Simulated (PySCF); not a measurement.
**C3H3F3O: spin–spin coupling calculation**

The run: spin–spin coupling calculation of C3H3F3O. Method and program: BLYP/pcJ-1 indirect spin-spin coupling, non-relativistic, gas phase (PySCF 2.14.0).

The geometry comes from this level: GFN2-xTB. It belongs to a series of runs on one base structure; here: BLYP/pcJ-1; aux def2-qzvpp-jkfit. Figures and captions count atoms from 1; the log counts them from 0 in places.

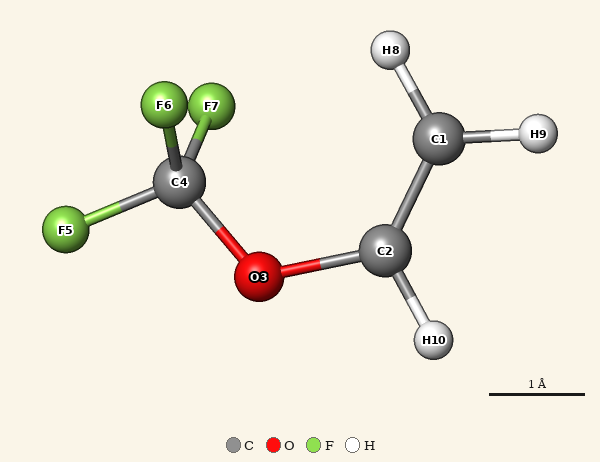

Figure 1. The structure as given in the input (ball-and-stick view, seen at a tilt; atoms are numbered from 1 in the order of the input).

The input:
```
{"job": {"kind": "j", "xc": "BLYP", "basis": "pcJ-1", "scf": {"aux": "def2-qzvpp-jkfit"}}, "charge": 0, "multiplicity": 1}
C     -1.413379    -0.336176     0.384093
C     -0.854534     0.094051    -0.726598
O      0.494271     0.369618    -0.949137
C      1.365901     0.200004     0.028742
F      2.576292     0.522786    -0.411575
F      1.131486     0.960165     1.111947
F      1.442485    -1.062252     0.483641
H     -0.874468    -0.534630     1.293427
H     -2.473377    -0.504895     0.405731
H     -1.385793     0.295983    -1.642797
```

The first line tells a small driver script what to run in PySCF; the rest is the geometry in Å.

Run as:
```bash
OMP_NUM_THREADS=1 python <driver script> task.json out
```

What the program printed:
```
final grid: 95760 points
cycle   1  E = -490.5728744763  dE =  1.166e+00  |g| = 1.162e+00  |ddm| = 2.727e+00
cycle   2  E = -490.0686288805  dE =  5.042e-01  |g| = 2.161e+00  |ddm| = 1.499e+00
cycle   3  E = -490.7832250282  dE = -7.146e-01  |g| = 1.505e-01  |ddm| = 1.003e+00
cycle   4  E = -490.7840758971  dE = -8.509e-04  |g| = 1.399e-01  |ddm| = 2.042e-01
cycle   5  E = -490.7880018732  dE = -3.926e-03  |g| = 4.499e-02  |ddm| = 1.140e-01
cycle   6  E = -490.7884379575  dE = -4.361e-04  |g| = 9.149e-03  |ddm| = 3.255e-02
cycle   7  E = -490.7884557147  dE = -1.776e-05  |g| = 2.923e-03  |ddm| = 7.504e-03
cycle   8  E = -490.7884570642  dE = -1.350e-06  |g| = 8.080e-04  |ddm| = 1.900e-03
cycle   9  E = -490.7884571718  dE = -1.076e-07  |g| = 2.887e-04  |ddm| = 6.035e-04
cycle  10  E = -490.7884571874  dE = -1.559e-08  |g| = 5.725e-05  |ddm| = 1.895e-04
cycle  11  E = -490.7884571878  dE = -3.408e-10  |g| = 4.198e-05  |ddm| = 5.043e-05
cycle  12  E = -490.7884571880  dE = -2.659e-10  |g| = 7.871e-06  |ddm| = 2.300e-05
converged SCF energy = -490.7884571880

Indirect spin-spin couplings (Hz)
  i      j    bonds     total        FC       PSO       DSO        SD
  0 C    1 C    1     86.275    94.844    -8.780     0.211         -
  0 C    2 O    2      5.265     2.918     2.325     0.021         -
  0 C    3 C    3      1.643     1.775    -0.188     0.056         -
  0 C    4 F    4      2.372     2.163     0.263    -0.391     0.338
  0 C    5 F    4      2.648     2.947     0.137     0.131    -0.566
  0 C    6 F    4      2.627     2.924     0.137     0.131    -0.564
  0 C    7 H    1    169.715   168.449     0.445     0.821         -
  0 C    8 H    1    171.464   170.132     0.658     0.673         -
  0 C    9 H    2      9.862    11.013    -0.604    -0.546         -
  1 C    2 O    1     31.585    29.679     2.070    -0.164         -
  1 C    3 C    2     -1.862    -1.713    -0.193     0.043         -
  1 C    4 F    3      2.198    -0.172     1.473    -0.473     1.369
  1 C    5 F    3     -0.644     0.308    -0.858     0.000    -0.095
  1 C    6 F    3     -0.664     0.287    -0.854    -0.000    -0.097
  1 C    7 H    2     -5.064    -3.515    -1.178    -0.371         -
  1 C    8 H    2     11.443    13.079    -1.266    -0.369         -
  1 C    9 H    1    206.130   205.382    -0.266     1.014         -
  2 O    3 C    1     23.919    19.143     5.043    -0.267         -
  2 O    4 F    2    -45.845   -52.564     7.425    -0.040    -0.666
  2 O    5 F    2      8.928     4.793     7.910     0.024    -3.798
  2 O    6 F    2      8.907     4.773     7.905     0.023    -3.795
  2 O    7 H    3     -4.377    -4.747     0.333     0.037         -
  2 O    8 H    3     -6.341    -6.866     0.267     0.258         -
  2 O    9 H    2    -27.743   -27.692    -0.039    -0.011         -
  3 C    4 F    1   -347.803  -313.698   -42.626     1.605     6.917
  3 C    5 F    1   -379.042  -349.191   -38.846     1.639     7.356
  3 C    6 F    1   -378.981  -349.125   -38.852     1.639     7.356
  3 C    7 H    4      0.323     0.337    -0.476     0.461         -
  3 C    8 H    4     -0.391    -0.342     0.233    -0.282         -
  3 C    9 H    3     11.861    11.778     0.521    -0.438         -
  4 F    5 F    2    -17.038    22.814   -78.955    -0.277    39.380
  4 F    6 F    2    -16.089    23.807   -79.023    -0.277    39.404
  4 F    7 H    5      2.083     2.623     0.902    -1.398    -0.045
  4 F    8 H    5      3.731     4.033     1.315    -1.565    -0.052
  4 F    9 H    4      2.809     2.373     1.765    -1.561     0.233
  5 F    6 F    2    -63.524    11.164  -114.329    -0.128    39.769
  5 F    7 H    5      6.737     6.790    -1.835     1.732     0.050
  5 F    8 H    5      2.154     2.168     1.084    -0.952    -0.146
  5 F    9 H    4      0.860     1.233     1.174    -1.525    -0.022
  6 F    7 H    5      6.727     6.776    -1.823     1.727     0.047
  6 F    8 H    5      2.138     2.154     1.084    -0.952    -0.147
  6 F    9 H    4      0.859     1.230     1.174    -1.523    -0.022
  7 H    8 H    2     -4.563    -4.933     3.546    -3.176         -
  7 H    9 H    3     16.526    16.916     2.741    -3.132         -
  8 H    9 H    3      8.656     8.984     0.318    -0.647         -
```

Key numbers:

| quantity | value |
| --- | --- |
| outcome | converged |
| total energy | −490.788457 hartree |
| HOMO | −6.58 eV |
| LUMO | −0.99 eV |
| dipole moment | 2.11 D |
| hardware | 1 CPU thread, shared host |
| wall time | 21 s |
| peak memory | 0.61 GiB |

Settings chosen away from the usual ones: BLYP/pcJ-1; aux def2-qzvpp-jkfit.

Hardware: one thread of Intel Xeon Platinum 8488C. The machine was shared with other jobs.
